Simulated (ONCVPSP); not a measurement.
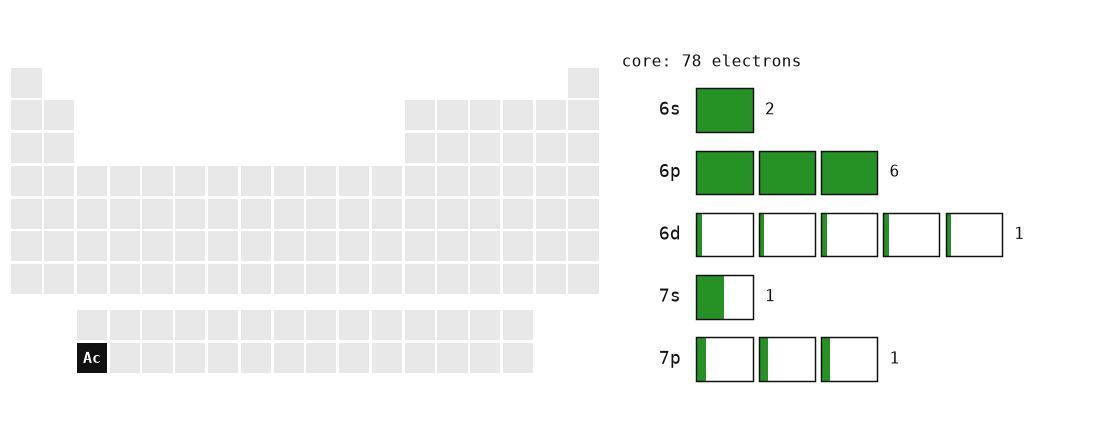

Left, the place of actinium in the periodic table; right, the valence shells of the reference configuration: a box for each of the 2l + 1 orbitals, shaded by the share of the shell that is filled, with the electron count at the right. The shells are those of the unaltered input.

# Pseudopotential generation for Ac

System: actinium (Ac, Z = 89), core [Xe] 4f14 5d10, reference valence 6s2 6p6 6d1 7s1 7p1, valence charge 11. (This line and the method describe the unaltered input from which the odd one was made.)
Method: ONCV potential, PBE, scalar-relativistic, made with ONCVPSP 4.0.1.

Input file:
```
# ATOM AND REFERENCE CONFIGURATION
# atsym  z   nc   nv     iexc    psfile
  Ac 89.00   13    5        4      upf
#
#   n    l    f
    1    0    2.00
    2    0    2.00
    2    1    6.00
    3    0    2.00
    3    1    6.00
    3    2   10.00
    4    0    2.00
    4    1    6.00
    4    2   10.00
    4    3   14.00
    5    0    2.00
    5    1    6.00
    5    2   10.00
    6    0    2.00
    6    1    6.00
    6    2    1.00
    7    0    1.00
    7    1    1.00
#
# PSEUDOPOTENTIAL AND OPTIMIZATION
# lmax
    3
#
#   l,   rc,      ep,       ncon, nbas, qcut
    0    2.90    0.00    4    8    3.70
    1    3.85    0.00    4    8    3.10
    2    4.00    0.00    4    8    4.20
    3    4.15    0.03    3    7    2.60
#
# LOCAL POTENTIAL
# lloc, lpopt,  rc(5),   dvloc0
    5    2    1.95    0.00
#
# VANDERBILT-KLEINMAN-BYLANDER PROJECTORs
# l, nproj, debl
    0    2    1.00
    1    2    2.70
    2    2    2.70
    3    1    3.60
#
# MODEL CORE CHARGE
# icmod, fcfact, rcfact
    1    0.45    0.00
#
# LOG DERIVATIVE ANALYSIS
# epsh1, epsh2, depsh
   -3.00    5.00    0.02
#
# OUTPUT GRID
# rlmax, drl
    6.00    0.01
#
# TEST CONFIGURATIONS
# ncnf
    4
# nvcnf
#   n    l    f
    5
    6    0    2.00
    6    1    6.00
    6    2    1.00
    7    0    2.00
    7    1    0.00
#
    5
    6    0    2.00
    6    1    6.00
    6    2    1.00
    7    0    1.00
    7    1    0.00
#
    5
    6    0    2.00
    6    1    6.00
    6    2    1.00
    7    0    0.00
    7    1    0.00
#
    5
    6    0    2.00
    6    1    6.00
    6    2    1.00
    7    0    0.00
    7    1    1.00
#
```

Hardware: 1 CPU thread, shared host.

Launched with:
```bash
oncvpsp.x < Ac.dat > Ac.out
```

The program's output (extracts):
```
ONCVPSP  (Optimized Norm-Conservinng Vanderbilt PSeudopotential)
scalar-relativistic version 4.0.1

ONCVPSP  (Optimized Norm-Conservinng Vanderbilt PSeudopotential)
scalar-relativistic version 4.0.1 03/01/2019

While it is not required under the terms of the GNU GPL, it is
suggested that you cite D. R. Hamann, Phys. Rev. B 88, 085117 (2013)
in any publication utilizing these pseudopotentials.

test_data: must have 0 <= lloc <= lmax or lloc == 4
ERROR: test_data found   1 ERROR; stopping
```

What the run reported:

- outcome: refused by the program

Diagnosis:

One thing in this input was made wrong on purpose: lloc set to 5. The generator stopped with the message “test_data: must have 0 <= lloc <= lmax or lloc == 4”.

Timing: the ONCVPSP run behind this lasted 0.01 s of wall time on one thread (processor not recorded).
